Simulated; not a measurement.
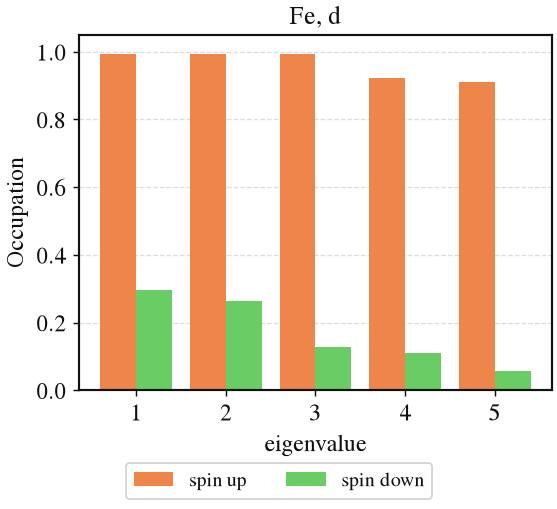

Eigenvalues of the local occupation matrix of the d shell (Löwdin-orthogonalised atomic projectors).

System: FeO2, space group P4_2/mnm (No. 136), 6 atoms in the cell.

Method: DFT with r2SCAN, PAW plane waves, Ueff = 3.81 eV on Fe d, spin-polarised, 4×4×6 k mesh, 500 eV cutoff.

> How many states of the shell are filled, counting eigenvalues over 0.6?

Counting eigenvalues over 0.6 as filled, Fe has 5 filled d states (d⁵), 5 up and 0 down, high spin; the eigenvalues sum to 5.7. The small eigenvalues come from mixing with neighbours' orbitals.

The structure was built from a prototype or by substitution, so it need not be a known phase. The cell is at −10 GPa in this functional.

Time and hardware: the run behind this (6 atoms in its input) took 53 s (wall time) on one thread (processor not recorded). The program was a development build.
